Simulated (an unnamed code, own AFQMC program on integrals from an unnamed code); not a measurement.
# CHSi (quartet): AFQMC on the coupled-cluster ladder at angle Si1–C2–H3 = 133.1°, cc-pVDZ, part 2 of 2

unnamed code, Gaussian basis, and an in-house AFQMC program on its integrals; all values are calculated; cc-pVDZ, frozen cores.

### Step 10. Phaseless AFQMC, CISD trial on UHF

It reads the integrals that the CCSD(T) run on this determinant wrote.

Run with:

```sh
$ afqmc ham --method phaseless --trial cisd --walkers 60 --populations 1 --least-time 40 --time-step 0.005 --steps-per-block 50 --equilibration-blocks 28 --max-blocks 300 --target-error 0.00036 --factor-cut 1e-05 --start spin_pure --seed 6739 --release-times 0.24,0.51,0.99,1.62,2.4 --release-step 0.03 --release-every 4 --taylor-order 6
```

The log of the run:

```text
orbitals 31  electrons 6 3  factors 225 of 362
reference energy -327.22149376 Eh
CCSD correlation -0.17693795 Eh in 15 cycles, weight of the determinant in the CISD state 0.8800
energy of the start -327.397585 Eh
 block  time / (1/Eh)  mean weight  energy / Eh
     1     0.250  1.0020  -327.396297
     2     0.500  0.9980  -327.397382
     3     0.750  0.9991  -327.399624
     4     1.000  1.0007  -327.398768
     5     1.250  1.0001  -327.400603
     6     1.500  1.0003  -327.401875
     7     1.750  0.9984  -327.401594
     8     2.000  1.0010  -327.400775
     9     2.250  1.0003  -327.402413
    10     2.500  0.9995  -327.404298
    11     2.750  0.9997  -327.402697
    16     4.000  0.9987  -327.402218
    21     5.250  1.0010  -327.406411
    26     6.500  1.0018  -327.409571
    31     7.750  1.0005  -327.399572
    36     9.000  1.0012  -327.401566
    41    10.250  1.0008  -327.409779
    46    11.500  1.0020  -327.404950
    51    12.750  0.9993  -327.408313
    56    14.000  0.9987  -327.403506
    61    15.250  1.0016  -327.410790
    66    16.500  1.0002  -327.403033
    71    17.750  0.9993  -327.403480
    76    19.000  0.9992  -327.404369
    81    20.250  1.0015  -327.407702
    86    21.500  1.0003  -327.409677
    91    22.750  0.9979  -327.407670
    96    24.000  0.9983  -327.409835
   101    25.250  0.9994  -327.405363
   106    26.500  1.0002  -327.414124
   111    27.750  0.9986  -327.400374
   116    29.000  1.0026  -327.400892
   121    30.250  0.9989  -327.405416
   126    31.500  1.0020  -327.400602
   131    32.750  0.9985  -327.404672
   136    34.000  0.9997  -327.406167
   141    35.250  1.0014  -327.400797
   146    36.500  1.0005  -327.403982
   151    37.750  1.0005  -327.408323
   156    39.000  1.0016  -327.403139
   161    40.250  0.9997  -327.400429
   166    41.500  1.0024  -327.408111
   171    42.750  0.9998  -327.408210
   176    44.000  1.0005  -327.405043
   181    45.250  1.0012  -327.403852
   186    46.500  0.9996  -327.401775
   191    47.750  0.9992  -327.404133
   196    49.000  1.0011  -327.404953
   201    50.250  1.0012  -327.403836
   206    51.500  1.0009  -327.405655
   211    52.750  1.0003  -327.402624
   216    54.000  0.9997  -327.403282
   221    55.250  1.0010  -327.403057
   226    56.500  1.0019  -327.402472
blocks merged  error / Eh  count
     1  0.000218  200
     2  0.000278  100
     4  0.000323  50
     8  0.000330  25
    16  0.000353  12
released: time / (1/Eh)  energy / Eh  error  mean overlap
  0.24  -327.404602  0.000329  1.0038
  0.51  -327.404481  0.000267  0.9998
  0.99  -327.405181  0.000305  0.9716
  1.62  -327.405389  0.000419  0.9458
  2.40  -327.405097  0.000434  0.9352
energy -327.404910 +/- 0.000330 Eh
```

Energy -8909.1415 ± 0.0090 eV. Caveats: constraint bias not in the error.

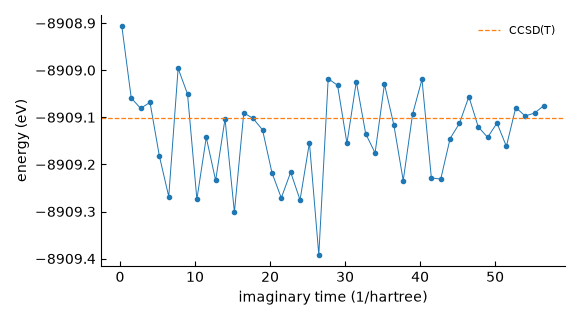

Block energies along the walk.

### Step 11. Phaseless AFQMC, single-determinant trial on UHF

It reads the integrals that the CCSD(T) run on this determinant wrote.

Run with:

```sh
$ afqmc ham --method phaseless --trial hf --walkers 120 --populations 1 --least-time 40 --time-step 0.005 --steps-per-block 20 --equilibration-blocks 112 --max-blocks 600 --target-error 0.00108 --factor-cut 1e-05 --start spin_pure --seed 5091 --taylor-order 6
```

The log of the run:

```text
orbitals 31  electrons 6 3  factors 225 of 362
reference energy -327.22149376 Eh
CCSD correlation -0.17693795 Eh in 15 cycles, weight of the determinant in the CISD state 0.8800
energy of the start -327.222081 Eh
 block  time / (1/Eh)  mean weight  energy / Eh
     1     0.100  1.0024  -327.253022
     2     0.200  1.0005  -327.279084
     3     0.300  1.0020  -327.300621
     4     0.400  1.0015  -327.314161
     5     0.500  1.0023  -327.332110
     6     0.600  1.0016  -327.352143
     7     0.700  1.0010  -327.349745
     8     0.800  1.0014  -327.355545
     9     0.900  0.9995  -327.347205
    10     1.000  1.0001  -327.350734
    18     1.800  0.9995  -327.365656
    35     3.500  1.0001  -327.385396
    52     5.200  1.0011  -327.398754
    69     6.900  0.9997  -327.404456
    86     8.600  0.9984  -327.420072
   103    10.300  0.9990  -327.384006
   120    12.000  0.9989  -327.398347
   137    13.700  0.9996  -327.432085
   154    15.400  1.0000  -327.417106
   171    17.100  0.9993  -327.410278
   188    18.800  1.0002  -327.382024
   205    20.500  0.9996  -327.398737
   222    22.200  1.0005  -327.408682
   239    23.900  1.0000  -327.393169
   256    25.600  0.9997  -327.400645
   273    27.300  0.9987  -327.401690
   290    29.000  0.9999  -327.380086
   307    30.700  1.0000  -327.383344
   324    32.400  0.9986  -327.401208
   341    34.100  0.9998  -327.390522
   358    35.800  0.9996  -327.403173
   375    37.500  0.9995  -327.395261
   392    39.200  1.0017  -327.398286
   409    40.900  1.0005  -327.397373
   426    42.600  1.0002  -327.414697
   443    44.300  1.0012  -327.416779
   460    46.000  0.9994  -327.387949
   477    47.700  0.9981  -327.398348
   494    49.400  0.9985  -327.382965
   511    51.100  0.9980  -327.390047
   528    52.800  1.0004  -327.418408
   545    54.500  0.9987  -327.400294
   562    56.200  1.0005  -327.393286
   579    57.900  0.9988  -327.384528
   596    59.600  0.9997  -327.408393
   613    61.300  1.0017  -327.408018
   630    63.000  1.0019  -327.394865
   647    64.700  1.0011  -327.417486
   664    66.400  1.0001  -327.384260
   681    68.100  0.9996  -327.392574
   698    69.800  0.9997  -327.404871
blocks merged  error / Eh  count
     1  0.000570  600
     2  0.000759  300
     4  0.000997  150
     8  0.001255  75
    16  0.001603  37
    32  0.001882  18
    64  0.001578  9
energy -327.400715 +/- 0.001882 Eh
```

Energy -8909.0273 ± 0.0512 eV. Caveats: constraint bias not in the error; error above the target.

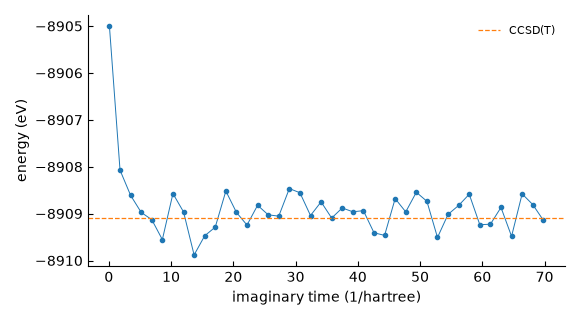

Block energies along the walk.

### Step 12. Free-projection AFQMC, CISD trial on UHF

It reads the integrals that the CCSD(T) run on this determinant wrote.

Run with:

```sh
$ afqmc ham --method free --trial cisd --walkers 60 --time-step 0.03 --max-blocks 80 --target-error 0.00036 --factor-cut 1e-05 --seed 128 --times 0,0.3,0.6,1.2,1.8,2.4,3.6,4.8,6 --taylor-order 8
```

The log of the run:

```text
orbitals 31  electrons 6 3  factors 225 of 362
reference energy -327.22149376 Eh
CCSD correlation -0.17693795 Eh in 15 cycles, weight of the determinant in the CISD state 0.8800
repeat  energy at the last time / Eh  error
    10  -327.402370  0.002404
    20  -327.403090  0.001549
    30  -327.403376  0.001064
    40  -327.404507  0.000998
    50  -327.404104  0.000790
    60  -327.403880  0.000693
    70  -327.404042  0.000634
    80  -327.404325  0.000587
time / (1/Eh)  energy / Eh  error  mean overlap
  0.00  -327.398443  0.000113  1.1367
  0.30  -327.401464  0.000134  1.1489
  0.60  -327.403318  0.000191  1.1422
  1.20  -327.404664  0.000199  1.1329
  1.80  -327.404688  0.000212  1.1485
  2.40  -327.404446  0.000263  1.1492
  3.60  -327.404948  0.000369  1.1428
  4.80  -327.404891  0.000476  1.1488
  6.00  -327.404325  0.000587  1.1612
energy -327.404325 +/- 0.000587 Eh
```

Energy -8909.1255 ± 0.0160 eV. Caveats: remainder of the start not in the error; error above the target.

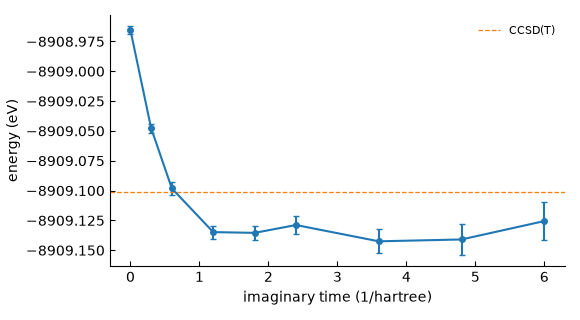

Energy against projection time, with error bars.

### Step 13. Phaseless AFQMC, CID trial on UHF (settings varied)

It reads the integrals that the CCSD(T) run on this determinant wrote.

Run with:

```sh
$ afqmc ham --method phaseless --trial cid --walkers 40 --populations 1 --least-time 40 --time-step 0.005 --steps-per-block 5 --equilibration-blocks 120 --max-blocks 1600 --target-error 0.00072 --factor-cut 1e-05 --start determinant --seed 3598 --taylor-order 4
```

The log of the run:

```text
orbitals 31  electrons 6 3  factors 225 of 362
reference energy -327.22149376 Eh
CCSD correlation -0.17693795 Eh in 15 cycles, weight of the determinant in the CISD state 0.8800
energy of the start -327.398202 Eh
 block  time / (1/Eh)  mean weight  energy / Eh
     1     0.025  0.9998  -327.397661
     2     0.050  1.0011  -327.397334
     3     0.075  1.0003  -327.396974
     4     0.100  1.0012  -327.396671
     5     0.125  1.0011  -327.396407
     6     0.150  1.0000  -327.396183
     7     0.175  0.9984  -327.396071
     8     0.200  1.0018  -327.396148
     9     0.225  0.9984  -327.395825
    10     0.250  1.0004  -327.395549
    44     1.100  1.0008  -327.398749
    87     2.175  1.0002  -327.402668
   130     3.250  1.0014  -327.400997
   173     4.325  0.9985  -327.399561
   216     5.400  0.9993  -327.405262
   259     6.475  1.0008  -327.402573
   302     7.550  0.9984  -327.404333
   345     8.625  0.9998  -327.408023
   388     9.700  0.9987  -327.405112
   431    10.775  0.9996  -327.408078
   474    11.850  1.0002  -327.405772
   517    12.925  0.9986  -327.402374
   560    14.000  1.0005  -327.401982
   603    15.075  1.0011  -327.404196
   646    16.150  1.0010  -327.400513
   689    17.225  1.0009  -327.398677
   732    18.300  1.0011  -327.406417
   775    19.375  1.0015  -327.406440
   818    20.450  0.9994  -327.406196
   861    21.525  0.9991  -327.406801
   904    22.600  1.0003  -327.405654
   947    23.675  1.0004  -327.407448
   990    24.750  0.9975  -327.402866
  1033    25.825  1.0024  -327.417773
  1076    26.900  1.0012  -327.402545
  1119    27.975  1.0037  -327.406862
  1162    29.050  1.0017  -327.408460
  1205    30.125  1.0024  -327.418712
  1248    31.200  0.9993  -327.410410
  1291    32.275  1.0015  -327.405616
  1334    33.350  1.0013  -327.404209
  1377    34.425  0.9992  -327.415457
  1420    35.500  1.0005  -327.402610
  1463    36.575  1.0007  -327.407902
  1506    37.650  1.0006  -327.406705
  1549    38.725  0.9998  -327.408130
  1592    39.800  1.0006  -327.404522
  1635    40.875  1.0008  -327.409890
  1678    41.950  0.9992  -327.407534
blocks merged  error / Eh  count
     1  0.000103  1600
     2  0.000142  800
     4  0.000196  400
     8  0.000269  200
    16  0.000358  100
    32  0.000454  50
    64  0.000567  25
   128  0.000581  12
energy -327.406144 +/- 0.000567 Eh
```

Energy -8909.1751 ± 0.0154 eV. The run doesn't count as converged. Caveats: constraint bias not in the error; error not settled.

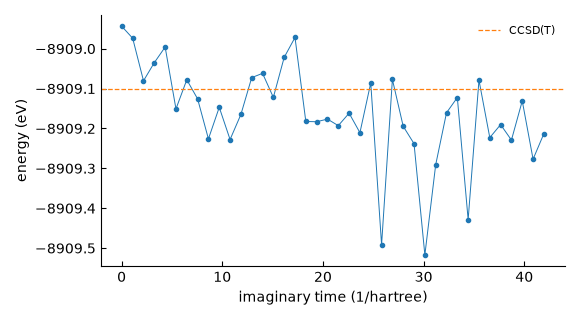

Block energies along the walk.

### Step 14. All levels side by side

On the UHF determinant, counted from CCSDT(Q) (a yardstick, not exact):

```csv
level,energy (eV),from CCSDT(Q) (kcal/mol),statistical error (kcal/mol)
HF,-8904.1505,+115.21,
MP2,-8907.9888,+26.69,
CCSD,-8908.9652,+4.18,
CCSD(T),-8909.1016,+1.03,
CCSDT(Q),-8909.1463,0.00,
"Phaseless AFQMC, CISD trial, step 0.005, 60 walkers",-8909.1415,+0.11,0.21
"Phaseless AFQMC, single-determinant trial, step 0.005, 120 walkers",-8909.0273,+2.74,1.18
"Free-projection AFQMC, CISD trial, step 0.03, 60 walkers",-8909.1255,+0.48,0.37
```

The functionals' totals stand on their own zeros and serve differences with other points: PBE -8919.144 eV; r2SCAN -8923.294 eV; PBE0 -8920.059 eV; B3LYP -8925.198 eV; wB97M-V -8923.608 eV; B2PLYP -8920.074 eV.

### Step 15. What came out

This closing draws on all 2 parts.

| quantity | value |
| --- | --- |
| CCSD(T) on UHF from CCSDT(Q) | +1.03 kcal/mol |
| Phaseless AFQMC, CISD trial on UHF from CCSDT(Q) | +0.11 ± 0.21 kcal/mol |
| Phaseless AFQMC, single-determinant trial on UHF from CCSDT(Q) | +2.74 ± 1.18 kcal/mol |
| Free-projection AFQMC, CISD trial on UHF from CCSDT(Q) | +0.48 ± 0.37 kcal/mol |

What this shows: On UHF the phaseless walk with the CISD trial lies +0.11 kcal/mol from CCSDT(Q), within three error bars. Free projection has no constraint; at the last time it gives +0.48 ± 0.37 kcal/mol, and from a start that isn't spin pure other spins can mix in. Error bars are statistical and leave out the constraint, the time step and what remains of the start.
